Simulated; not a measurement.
**AlW2C: a trial structure relaxed**

Where does this trial cell of AlW2C go when cell and atoms are let free?

Method: DFT PBE, scalar-relativistic, plane waves, PAW.

## Step 1: The structure to begin with

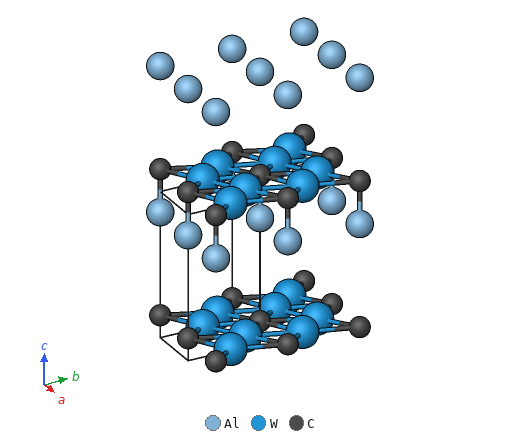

The starting structure, seen slightly off an axis (aluminium light blue, tungsten blue, carbon dark grey). 2×2×2 cells are drawn. Atoms on the faces are drawn again on the opposite ones.

Coordinates:

```cif
data_structure
_symmetry_space_group_name_H-M 'P 1'
_symmetry_Int_Tables_number 1
_cell_length_a 3.8653
_cell_length_b 3.8653
_cell_length_c 5.6427
_cell_angle_alpha 90.000
_cell_angle_beta 90.000
_cell_angle_gamma 120.000
_cell_volume 73.01
loop_
_atom_site_label
_atom_site_type_symbol
_atom_site_fract_x
_atom_site_fract_y
_atom_site_fract_z
_atom_site_occupancy
Al1 Al 0.00000 0.00000 0.85847 1
W1 W 0.33333 0.66667 0.14546 1
W2 W 0.66667 0.33333 0.14546 1
C1 C 0.00000 0.00000 0.15327 1
```

A structure generator made this guess: random cell by space group and Wyckoff sites (P6mm, No. 183). The dimensions are guesses.

## Step 2: A first look at the guess

The input, input.yaml:

```yaml
crystal:
  lattice:
    - [3.86532006, 0.0, 0.0]
    - [-1.93266003, 3.34746536, 0.0]
    - [0.0, 0.0, 5.64272777]
  atoms:
    - { symbol: Al, position: [0.0, 0.0, 0.85847066] }
    - { symbol: W, position: [0.33333333, 0.66666667, 0.14546028] }
    - { symbol: W, position: [0.66666667, 0.33333333, 0.14546028] }
    - { symbol: C, position: [0.0, 0.0, 0.15326569] }
basis:
  ecutwfc: 420
kpoints:
  mp_grid: { grid: [6, 6, 4] }
hamiltonian:
  xc: pbe
scf:
  occupations: { method: gaussian, width: 0.1 }
  lower_state_search: "off"
output:
  forces: true
  stress: true
  eigenvalues: true
```

On the command line:

```console
$ dft run input.yaml --threads 1 --pin off --max-ram 2560MiB --backend cpu --events-out ev --progress --plain --runs-dir out
```

The log of the run, cut to the lines that bear on the results:

```text
Warning: RAYON_NUM_THREADS=1 ignored (pool sized by the plan → 1); use --threads N
[...]
Pseudopotentials: kind: paw
Pseudopotential: Al, paw, valence charge 3, recommended cutoff 420 eV (normal), Al.paw
Pseudopotential: W, paw, valence charge 14, recommended cutoff 420 eV (normal), W.paw
Pseudopotential: C, paw, valence charge 4, recommended cutoff 420 eV (normal), C.paw
Functional definition: PBE
[...]
Crystal: 4 atoms, lattice volume = 73.011 Å³
Basis set: ecut = 420 eV, 1435 PW (Γ), exchange–correlation on 54×54×80 points (8 copies of the dense FFT grid, shifted against one another)
Bands: 22, of which v1, the nominal top of the filled ones, is band 18 counted from 1 (17 counted from 0)
Symmetry: 12 space group operations
[...]
SCF converged after 8 iterations
Free energy (F): -21546.692558 eV
[...]
E sigma→0 (E₀):  -21546.680419 eV
Entropy (-TS):   -0.024278 eV (-6.069 meV/atom)
Fermi energy:    11.377778 eV
[...]
--- Forces (eV/Å), atoms counted from 1 ---
  atom   1  Al     0.00000000     0.00000000    -9.94885843
  atom   2  W      0.00000000     0.00000000     0.19422144
  atom   3  W      0.00000000    -0.00000000     0.19422144
  atom   4  C      0.00000000     0.00000000     9.56049929
[...]
--- Stress (GPa, compression-positive) ---
       62.536349       0.000000      -0.000000
       -0.000000      62.536349       0.000000
        0.000000       0.000000      32.800405
  P = ⅓ Tr σ = 52.6244 GPa (526.244 kbar)
--- Band table (eV; the first three rows and the last of 21) ---
[... band rows left out ...]
[...]
```

Wall time 3.7 s (1 thread of Intel Xeon Platinum 8259CL at 2.50GHz (Skylake/Cascade Lake), shared host); peak memory 0.41 GiB.

Read-out: pressure 52.6 GPa, largest force 9.95 eV/Å, gap on this mesh none (metal). A cheap, loose relaxation comes first.

(Part 1 of 3 ends here.)
